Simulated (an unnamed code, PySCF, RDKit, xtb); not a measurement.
# Isomers of C3NiO3, a sample narrowed down, part 2 of 2

Which of a sample of isomers of C3NiO3 is the most stable in the gas at 298.15 K, and what are its properties? The sample is small against all isomers, and the most stable one of this formula need not be in it. One structure proposed beforehand is put among the starts (marked given), to see whether the search confirms or beats it.

xtb, the unnamed code and PySCF; isolated molecules.

## 11. c727 at CCSD(T)/def2-SVP

Input file input.yaml:

```yaml
crystal:
  periodic: [false, false, false]
  atoms:
    - symbol: C
      position_ang: [0.627714, -1.331768, 0.914290]
    - symbol: C
      position_ang: [-0.953290, 0.175250, -1.122672]
    - symbol: C
      position_ang: [0.804929, 2.224521, 0.099136]
    - symbol: Ni
      position_ang: [0.281647, 0.229555, 0.123839]
    - symbol: O
      position_ang: [0.752799, -2.382417, 1.336099]
    - symbol: O
      position_ang: [-1.764886, 0.043932, -1.913217]
    - symbol: O
      position_ang: [1.446909, 1.680587, 0.907397]
basis:
  gaussian:
    orbitals: def2-SVP
magnetization:
  spin_polarized: false
  initial_magnetization: 0
correlation:
  method: ccsd_t
  frozen_orbitals: {C: 1, Ni: 5, O: 1}
```

Started as:

```
$ dft run input.yaml --threads 2 --pin off --max-ram 5220MiB --events-out events.jsonl --progress --plain --runs-dir runs
```

Standard output, cut to the lines that bear on the results:

```text
Warning: RAYON_NUM_THREADS=2 ignored (pool sized by the plan → 2); use --threads N
Functional definition: HF
  name "HF"
[...]
1153 factors; integrals over basis functions are off by at most 6.9e-4 eV
[...]
mean field -50189.16482491 eV, -1844.4177878778 hartree, gradient 4.9e-6 eV, S^2 0.000000; 1 other end points of the search recorded, 0 dependent functions left out; unrestricted orbitals would lower it
11 core orbitals not correlated: weight in the atoms' cores, before any rotation towards them, 1.000 or more for the frozen orbitals, at most 0.000 for the correlated occupied ones
reference -50189.16482491 eV, -1844.4177878778 hartree; 24, 24 occupied and 80, 80 virtual orbitals, 1153 factors
second order -42.36639464 eV of doubles, -0.00000000 eV of singles
cycle   1  -32.28041758 eV  change     1.0e1 eV  update   5.8e-1
[...]
cycle  20  -38.06801804 eV  change    2.3e-5 eV  update   1.0e-5
perturbative correction -2.08297972 eV, -0.0765480930 hartree
Total energy: -50229.31582267 eV, -1845.8933098302 hartree
```

Wall time 38 s (2 threads of Intel Xeon 6975P-C (Granite Rapids), shared host); peak memory 0.73 GiB.

For c034, c727 the log finds that unrestricted Hartree-Fock orbitals lie lower, a sign to watch the closed-shell reference there.

## 12. Putting it together

Energies in kcal/mol from c034; G adds the thermal terms to the CCSD(T)/def2-SVP + MP2/def2-TZVPP - MP2/def2-SVP energy. The columns left of the relaxed level are at the tight-binding geometries.

```
label                        SMILES     spin  GFN2-xTB  HF/STO-3G  r2SCAN-D4/def2-SVP  PBE0-D4/def2-SVP  HF/def2-SVP  MP2/def2-SVP  CCSD(T)/def2-SVP + MP2/def2-TZVPP - MP2/def2-SVP     G  share at equilibrium     T1
 c034    [O][C][Ni]([C][O])[C][O] ‡  singlet       0.0        0.0                 0.0               0.0          0.0           0.0                                               0.0   0.0               100.0 %  0.033
 c727  [O][C][Ni]1([C][O])[C][O]1 ‡  singlet       7.5       57.1                31.1              26.1         21.9          32.9                                              27.3  27.3               < 0.1 %  0.036
```

‡ marks the bonded skeleton alone, with all bonds drawn single: no Lewis structure was assigned that passes a check against the bond lengths.

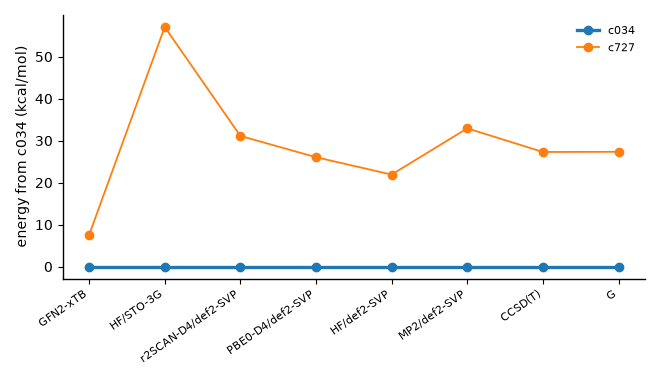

The finalists at each level, measured from c034.

Lowest found: c034, `[O][C][Ni]([C][O])[C][O]` ‡, a singlet. Bond lengths: C1–Ni4 1.784 Å, C2–Ni4 1.784 Å, C3–Ni4 1.784 Å, C1–O5 1.140 Å, C2–O6 1.140 Å, C3–O7 1.140 Å. Angles: C1–Ni4–C2 120.0°, C1–Ni4–C3 120.0°, C2–Ni4–C3 120.0°, Ni4–C1–O5 180.0°, Ni4–C2–O6 180.0°, Ni4–C3–O7 180.0°.

```xyz
7

C     0.3103   -1.3000    0.4789
C    -1.4312    0.3577   -1.4621
C     0.6273    1.7711    0.3581
Ni   -0.1646    0.2762   -0.2085
O     0.6139   -2.3073    0.9183
O    -2.2407    0.4100   -2.2633
O     1.1334    2.7263    0.7204
```

‡ marks the bonded skeleton alone, with all bonds drawn single: no Lewis structure was assigned that passes a check against the bond lengths.

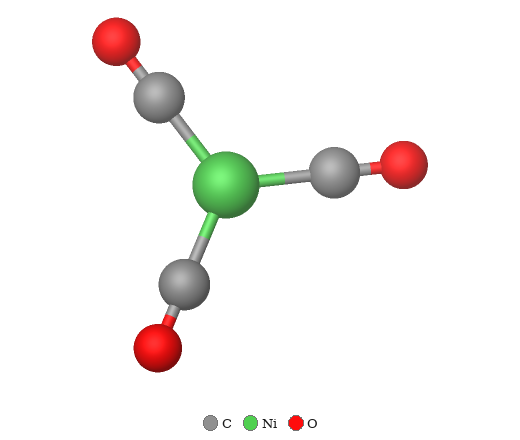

The lowest structure found, seen from a chosen angle (carbon grey, nickel green, oxygen red).

## 13. Density, orbitals and dipole (PBE0/def2-SVPD)

Input file input.yaml:

```yaml
crystal:
  periodic: [false, false, false]
  atoms:
    - {symbol: C, position_ang: [0.310256, -1.300050, 0.478934]}
    - {symbol: C, position_ang: [-1.431187, 0.357748, -1.462143]}
    - {symbol: C, position_ang: [0.627292, 1.771077, 0.358141]}
    - {symbol: Ni, position_ang: [-0.164560, 0.276232, -0.208470]}
    - {symbol: O, position_ang: [0.613856, -2.307337, 0.918283]}
    - {symbol: O, position_ang: [-2.240688, 0.409952, -2.263277]}
    - {symbol: O, position_ang: [1.133377, 2.726309, 0.720412]}
basis:
  gaussian:
    orbitals: def2-SVPD
output:
  forces: true
  orbitals: {seedname: orbitals}
total_charge: 0
hamiltonian:
  xc: {name: PBE0}
```

Started as:

```
$ dft run input.yaml --threads 2 --pin off --max-ram 5220MiB --events-out events.jsonl --progress --plain --runs-dir runs
```

Standard output, cut to the lines that bear on the results:

```text
Warning: RAYON_NUM_THREADS=2 ignored (pool sized by the plan → 2); use --threads N
Functional definition: PBE0
  name "PBE0"
[...]
1629 factors; integrals over basis functions are off by at most 7.8e-4 eV
[...]
mean field -50268.23447201 eV, -1847.3235438132 hartree, gradient 4.9e-5 eV, S^2 0.000000; 0 other end points of the search recorded, 0 dependent functions left out
[...]
reference -50268.23452343 eV, -1847.3235457031 hartree; 35, 35 occupied and 128, 128 virtual orbitals, 1629 factors
Total energy: -50268.23452343 eV, -1847.3235457031 hartree
Atom 0 at     0.310256    -1.300050     0.478934 Å, force     0.116474    -0.385942     0.168227 eV/Å
Atom 1 at    -1.431187     0.357748    -1.462143 Å, force    -0.310430     0.020169    -0.307239 eV/Å
Atom 2 at     0.627292     1.771077     0.358141 Å, force     0.194029     0.366142     0.138930 eV/Å
Atom 3 at    -0.164560     0.276232    -0.208470 Å, force    -0.000073    -0.000001     0.000021 eV/Å
Atom 4 at     0.613856    -2.307337     0.918283 Å, force    -0.016502     0.054162    -0.023651 eV/Å
Atom 5 at    -2.240688     0.409952    -2.263277 Å, force     0.043927    -0.002946     0.043438 eV/Å
Atom 6 at     1.133377     2.726309     0.720412 Å, force    -0.027425    -0.051585    -0.019726 eV/Å
Dipole moment:     0.000007    -0.000014    -0.000043 e Å
```

Run time: 4.2 s. Hardware: 2 threads of Intel Xeon 6975P-C (Granite Rapids), shared host; peak memory 0.5 GiB.

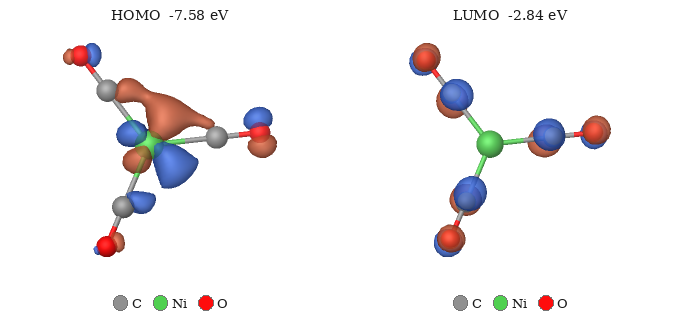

Frontier orbitals of this run, surfaces at ±0.2 Å^-3/2.

## 14. Electronic excitations (TD-CAM-B3LYP/def2-SVPD)

An in-house driver calls PySCF's response routines at TD-CAM-B3LYP/def2-SVPD; it has no typed input.

Standard output:

```text
coarse grid: 38520 points
cycle   1  E = -1825.1473661943  dE =  2.270e+01  |g| = 8.093e+00  |ddm| = 6.802e+00
cycle   2  E = -1768.5649703125  dE =  5.658e+01  |g| = 1.252e+01  |ddm| = 2.800e+02
cycle   3  E = -1840.2107233596  dE = -7.165e+01  |g| = 5.977e+00  |ddm| = 2.616e+02
cycle   4  E = -1846.9052767818  dE = -6.695e+00  |g| = 2.650e+00  |ddm| = 2.220e+01
cycle   5  E = -1846.6713301470  dE =  2.339e-01  |g| = 3.290e+00  |ddm| = 2.294e+00
cycle   6  E = -1846.3889218928  dE =  2.824e-01  |g| = 3.642e+00  |ddm| = 2.214e-01
cycle   7  E = -1847.8543160415  dE = -1.465e+00  |g| = 6.217e-01  |ddm| = 1.723e+00
cycle   8  E = -1847.9032067431  dE = -4.889e-02  |g| = 4.105e-02  |ddm| = 3.971e-01
cycle   9  E = -1847.9033555794  dE = -1.488e-04  |g| = 2.459e-02  |ddm| = 3.854e-02
cycle  10  E = -1847.9034260471  dE = -7.047e-05  |g| = 7.061e-03  |ddm| = 2.112e-02
cycle  11  E = -1847.9034326493  dE = -6.602e-06  |g| = 3.555e-04  |ddm| = 8.817e-03
final grid: 80288 points
cycle  12  E = -1847.9034126448  dE =  1.023e-07  |g| = 1.086e-03  |ddm| = 2.144e-03
cycle  13  E = -1847.9034098386  dE =  2.806e-06  |g| = 4.807e-03  |ddm| = 4.155e-03
cycle  14  E = -1847.9034127935  dE = -2.955e-06  |g| = 4.084e-04  |ddm| = 3.476e-03
cycle  15  E = -1847.9034128216  dE = -2.808e-08  |g| = 3.779e-05  |ddm| = 2.994e-04
cycle  16  E = -1847.9034128226  dE = -1.060e-09  |g| = 2.188e-05  |ddm| = 1.534e-04
cycle  17  E = -1847.9034128229  dE = -2.665e-10  |g| = 1.181e-05  |ddm| = 9.195e-05
converged SCF energy = -1847.9034128229

Static polarisability (au): isotropic 71.663, principal 42.766 86.104 86.118

Singlet excitations
state   eV       nm        f      main configurations
  1   3.0299    409.2   0.00000   H->L 0.98
  2   3.0303    409.1   0.00000   H-1->L 0.98
  3   3.2790    378.1   0.02886   H-2->L 0.99
  4   3.6902    336.0   0.01672   H-3->L 0.93
  5   3.6903    336.0   0.01671   H-4->L 0.93
  6   4.8577    255.2   0.00320   H-2->L+1 0.91
  7   4.8581    255.2   0.00320   H-2->L+2 0.91
  8   4.9165    252.2   0.00000   H->L+1 0.48, H-1->L+2 0.48

Triplet excitations (Tamm-Dancoff, eV): 2.8123 2.8293 2.8296
```

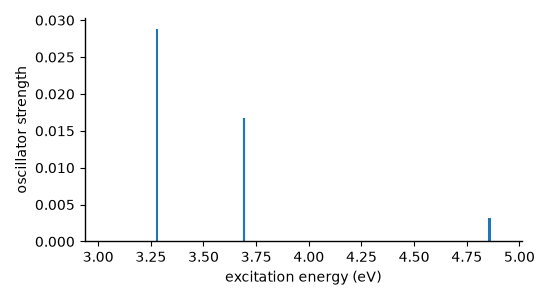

Vertical excitations as sticks.

The roots found:

```
excited state  energy (eV)  strength
            1        3.030    0.0000
            2        3.030    0.0000
            3        3.279    0.0289
            4        3.690    0.0167
            5        3.690    0.0167
            6        4.858    0.0032
            7        4.858    0.0032
            8        4.917    0.0000
```

## 15. NMR shieldings (GIAO PBE0/pcSseg-1)

An in-house driver calls PySCF's response routines at GIAO PBE0/pcSseg-1; it has no typed input.

Standard output:

```text
coarse grid: 38520 points
cycle   1  E = -1822.7240289543  dE =  2.485e+01  |g| = 9.587e+00  |ddm| = 4.824e+00
cycle   2  E = -1681.6248620819  dE =  1.411e+02  |g| = 3.090e+01  |ddm| = 5.506e+01
cycle   3  E = -1766.3180294025  dE = -8.469e+01  |g| = 2.381e+01  |ddm| = 2.667e+01
cycle   4  E = -1798.3403080983  dE = -3.202e+01  |g| = 1.865e+01  |ddm| = 8.902e+00
cycle   5  E = -1807.1922660542  dE = -8.852e+00  |g| = 1.521e+01  |ddm| = 8.807e+00
cycle   6  E = -1820.1103605812  dE = -1.292e+01  |g| = 1.135e+01  |ddm| = 1.282e+01
cycle   7  E = -1815.1234075973  dE =  4.987e+00  |g| = 1.073e+01  |ddm| = 1.130e+01
cycle   8  E = -1842.2713330754  dE = -2.715e+01  |g| = 6.915e+00  |ddm| = 1.215e+01
cycle   9  E = -1834.4625041017  dE =  7.809e+00  |g| = 7.274e+00  |ddm| = 3.514e+00
cycle  10  E = -1814.3612136814  dE =  2.010e+01  |g| = 1.148e+01  |ddm| = 8.637e+00
cycle  11  E = -1845.3105806982  dE = -3.095e+01  |g| = 4.206e+00  |ddm| = 7.764e+00
cycle  12  E = -1846.9360577623  dE = -1.625e+00  |g| = 2.154e+00  |ddm| = 1.829e+00
cycle  13  E = -1846.5704716354  dE =  3.656e-01  |g| = 2.505e+00  |ddm| = 1.914e+00
cycle  14  E = -1847.5208718827  dE = -9.504e-01  |g| = 5.810e-01  |ddm| = 1.068e+00
cycle  15  E = -1847.5401739803  dE = -1.930e-02  |g| = 4.671e-01  |ddm| = 3.833e-01
cycle  16  E = -1847.5710894369  dE = -3.092e-02  |g| = 8.076e-02  |ddm| = 1.900e-01
cycle  17  E = -1847.5719810670  dE = -8.916e-04  |g| = 4.424e-02  |ddm| = 5.126e-02
cycle  18  E = -1847.5722096886  dE = -2.286e-04  |g| = 2.193e-02  |ddm| = 1.869e-02
cycle  19  E = -1847.5722590647  dE = -4.938e-05  |g| = 3.092e-03  |ddm| = 1.006e-02
cycle  20  E = -1847.5722611611  dE = -2.096e-06  |g| = 1.111e-03  |ddm| = 2.687e-03
final grid: 80288 points
cycle  21  E = -1847.5722730860  dE =  1.228e-06  |g| = 3.161e-03  |ddm| = 2.110e-03
cycle  22  E = -1847.5722450341  dE =  2.805e-05  |g| = 1.629e-02  |ddm| = 7.161e-03
cycle  23  E = -1847.5722731419  dE = -2.811e-05  |g| = 3.433e-03  |ddm| = 6.126e-03
cycle  24  E = -1847.5722746338  dE = -1.492e-06  |g| = 1.433e-04  |ddm| = 1.232e-03
cycle  25  E = -1847.5722746395  dE = -5.666e-09  |g| = 2.501e-05  |ddm| = 1.393e-04
cycle  26  E = -1847.5722746399  dE = -4.097e-10  |g| = 2.977e-05  |ddm| = 6.095e-05
converged SCF energy = -1847.5722746399

GIAO shielding tensors (ppm)
atom      isotropic    diamagn.    paramagn.     s11        s22        s33       span
  0 C      -12.848     255.453    -268.301   -160.239   -122.845    244.540    404.780
  1 C      -12.855     255.157    -268.012   -160.244   -122.850    244.529    404.773
  2 C      -12.847     255.241    -268.088   -160.240   -122.844    244.544    404.784
  3 Ni   -1144.359    2287.686   -3432.045  -2743.464   -344.907   -344.705   2398.759
  4 O      -79.653     401.838    -481.491   -250.149   -233.966    245.155    495.303
  5 O      -79.673     401.477    -481.150   -250.160   -233.979    245.119    495.279
  6 O      -79.637     401.581    -481.218   -250.141   -233.948    245.177    495.319
```

Isotropic shieldings (absolute, not shifts):

```
atoms  shielding (ppm)
   C1            -12.8
   C2            -12.9
   C3            -12.8
  Ni4          -1144.4
   O5            -79.7
   O6            -79.7
   O7            -79.6
```

## 16. The cation at the same geometry (PBE0/def2-SVPD)

Changes to input.yaml since step 13:

```diff
@@ -13,6 +13,6 @@
     orbitals: def2-SVPD
-output:
-  forces: true
-  orbitals: {seedname: orbitals}
-total_charge: 0
+magnetization:
+  spin_polarized: true
+  initial_magnetization: 1
+total_charge: 1
 hamiltonian:
```

Started as:

```
$ dft run input.yaml --threads 2 --pin off --max-ram 5220MiB --events-out events.jsonl --progress --plain --runs-dir runs
```

Standard output:

```text
Warning: RAYON_NUM_THREADS=2 ignored (pool sized by the plan → 2); use --threads N
Functional definition: PBE0
  name "PBE0"
  parameter a = 0.25
  parameter kappa = 0.804
  parameter beta = 0.06672455060314922
  exchange = (1 - a)*pbe_x(kappa = kappa, mu = beta*pi^2/3) + a*exact_x
  correlation = pbe_c(beta = beta)
1513 factors; their error is unknown
mean field evaluation 1: about -50240.7563 eV, gradient 7.8e1 eV
mean field evaluation 2: about -49701.4686 eV, gradient 3.0e2 eV
mean field evaluation 4: about -50256.7973 eV, gradient 2.5e1 eV
mean field evaluation 8: about -50259.1378 eV, gradient 2.9e0 eV
mean field evaluation 16: about -50259.3133 eV, gradient 1.0e-2 eV
mean field evaluation 32: about -50259.5347 eV, gradient 1.0e-5 eV
mean field -50259.53466851 eV, -1847.0038319315 hartree, gradient 1.1e-5 eV, S^2 0.760245; 6 other end points of the search recorded, 0 dependent functions left out
reference -50259.53473259 eV, -1847.0038342864 hartree; 35, 34 occupied and 128, 129 virtual orbitals, 1513 factors
Total energy: -50259.53473259 eV, -1847.0038342864 hartree
```

Run time: 26 s. Hardware: 2 threads of Intel Xeon 6975P-C (Granite Rapids), shared host; peak memory 0.97 GiB.

Difference from the parent: 8.70 eV.

## 17. The anion at the same geometry (PBE0/def2-SVPD)

Input file input.yaml:

```yaml
basis:
  gaussian:
    orbitals: def2-SVPD
crystal:
  periodic: [false, false, false]
  atoms:
    - symbol: C
      position_ang: [0.310256, -1.300050, 0.478934]
    - symbol: C
      position_ang: [-1.431187, 0.357748, -1.462143]
    - symbol: C
      position_ang: [0.627292, 1.771077, 0.358141]
    - symbol: Ni
      position_ang: [-0.164560, 0.276232, -0.208470]
    - symbol: O
      position_ang: [0.613856, -2.307337, 0.918283]
    - symbol: O
      position_ang: [-2.240688, 0.409952, -2.263277]
    - symbol: O
      position_ang: [1.133377, 2.726309, 0.720412]
total_charge: -1
magnetization:
  spin_polarized: true
  initial_magnetization: 1
hamiltonian:
  xc: pbe0
scf:
  lower_state_search: "off"
```

Started as:

```
$ dft run input.yaml --threads 2 --pin off --max-ram 5220MiB --events-out events.jsonl --progress --plain --runs-dir runs
```

Standard output, cut to the lines that bear on the results:

```text
Warning: RAYON_NUM_THREADS=2 ignored (pool sized by the plan → 2); use --threads N
Functional definition: PBE0
  name "PBE0"
[...]
1513 factors; their error is unknown
[...]
mean field -50269.33581926 eV, -1847.3640175780 hartree, gradient 8.7e-6 eV, S^2 0.770534; 0 other end points of the search recorded, 0 dependent functions left out
reference -50269.33586265 eV, -1847.3640191729 hartree; 36, 35 occupied and 127, 128 virtual orbitals, 1513 factors
Total energy: -50269.33586265 eV, -1847.3640191729 hartree
Checks for a lower state left out: stability, starts, cluster_reference, orbital_swaps, neighbouring_geometries, increment
```

It took 4.5 s on 2 threads of Intel Xeon 6975P-C (Granite Rapids), shared host; peak memory 0.56 GiB.

Parent less the species with the added electron: 1.10 eV.

## 18. The triplet at the same geometry (PBE0/def2-SVPD)

Input file input.yaml:

```yaml
crystal:
  periodic: [false, false, false]
  atoms:
    - {symbol: C, position_ang: [0.310256, -1.300050, 0.478934]}
    - {symbol: C, position_ang: [-1.431187, 0.357748, -1.462143]}
    - {symbol: C, position_ang: [0.627292, 1.771077, 0.358141]}
    - {symbol: Ni, position_ang: [-0.164560, 0.276232, -0.208470]}
    - {symbol: O, position_ang: [0.613856, -2.307337, 0.918283]}
    - {symbol: O, position_ang: [-2.240688, 0.409952, -2.263277]}
    - {symbol: O, position_ang: [1.133377, 2.726309, 0.720412]}
basis:
  gaussian: {orbitals: def2-SVPD}
magnetization: {spin_polarized: true, initial_magnetization: 2}
hamiltonian: {xc: pbe0}
```

Started as:

```
$ dft run input.yaml --threads 2 --pin off --max-ram 5220MiB --events-out events.jsonl --progress --plain --runs-dir runs
```

Standard output:

```text
Warning: RAYON_NUM_THREADS=2 ignored (pool sized by the plan → 2); use --threads N
Functional definition: PBE0
  name "PBE0"
  parameter a = 0.25
  parameter kappa = 0.804
  parameter beta = 0.06672455060314922
  exchange = (1 - a)*pbe_x(kappa = kappa, mu = beta*pi^2/3) + a*exact_x
  correlation = pbe_c(beta = beta)
1513 factors; their error is unknown
mean field evaluation 1: about -50260.2959 eV, gradient 4.0e1 eV
mean field evaluation 2: about -50236.3435 eV, gradient 1.1e2 eV
mean field evaluation 4: about -50265.0983 eV, gradient 1.6e1 eV
mean field evaluation 8: about -50265.8424 eV, gradient 1.0e-1 eV
mean field evaluation 16: about -50265.9926 eV, gradient 3.4e-3 eV
mean field evaluation 32: about -50266.3829 eV, gradient 2.6e0 eV
mean field -50266.41082424 eV, -1847.2565259938 hartree, gradient 2.4e-5 eV, S^2 2.010325; 6 other end points of the search recorded, 0 dependent functions left out
reference -50266.41087399 eV, -1847.2565278221 hartree; 36, 34 occupied and 127, 129 virtual orbitals, 1513 factors
Total energy: -50266.41087399 eV, -1847.2565278221 hartree
```

It took 23 s on 2 threads of Intel Xeon 6975P-C (Granite Rapids), shared host; peak memory 0.97 GiB.

It lies 1.82 eV above the singlet.

## 19. Summary of results

This closing draws on all 2 parts.

| quantity | value |
| --- | --- |
| lowest structure found | [O][C][Ni]([C][O])[C][O] ‡, singlet |
| next finalist | [O][C][Ni]1([C][O])[C][O]1 ‡, singlet, 27.3 kcal/mol higher in G |
| share at equilibrium, among the finalists | 100.0 % |
| funnel | 8 starts, 6 minima at GFN2-xTB, 6 screening runs, 3 relaxed, 2 ranked |
| dipole moment (PBE0/def2-SVPD) | 0.00 D |
| HOMO energy (PBE0/def2-SVPD) | -7.58 eV |
| LUMO energy (PBE0/def2-SVPD) | -2.84 eV |
| HOMO–LUMO gap (PBE0/def2-SVPD) | 4.74 eV |
| lowest excitation (TD-CAM-B3LYP/def2-SVPD) | 3.03 eV (f = 0.000) |
| lowest triplet excitation, same level, Tamm-Dancoff | 2.81 eV |
| vertical ionisation energy | 8.70 eV |
| vertical electron affinity | 1.10 eV |
| vertical triplet less singlet | +1.82 eV |

The lowest structure found is `[O][C][Ni]([C][O])[C][O]` ‡. The margin of 27.3 kcal/mol over the next finalist is beyond the usual error of the last level; it says nothing of structures that weren't ranked. GFN2-xTB, HF/STO-3G, r2SCAN-D4/def2-SVP, PBE0-D4/def2-SVP, HF/def2-SVP and MP2/def2-SVP already put its bonding pattern lowest among the structures in one piece. A large T1 diagnostic among the finalists warns that one reference determinant may not suffice. It concerns: the winner; the finalist [O][C][Ni]1([C][O])[C][O]1 ‡ (singlet). The structure proposed beforehand is the winner. The search is not exhaustive (a finite list of starts, one conformer a finalist), so a lower isomer can't be ruled out. Only 1 drawn pattern was tried, so whole families of isomers are missing, and the result ranks this sample alone. The lowest isomer need not be the one that is made and kept in a bottle, which depends on barriers.

‡ marks the bonded skeleton alone, with all bonds drawn single: no Lewis structure was assigned that passes a check against the bond lengths.
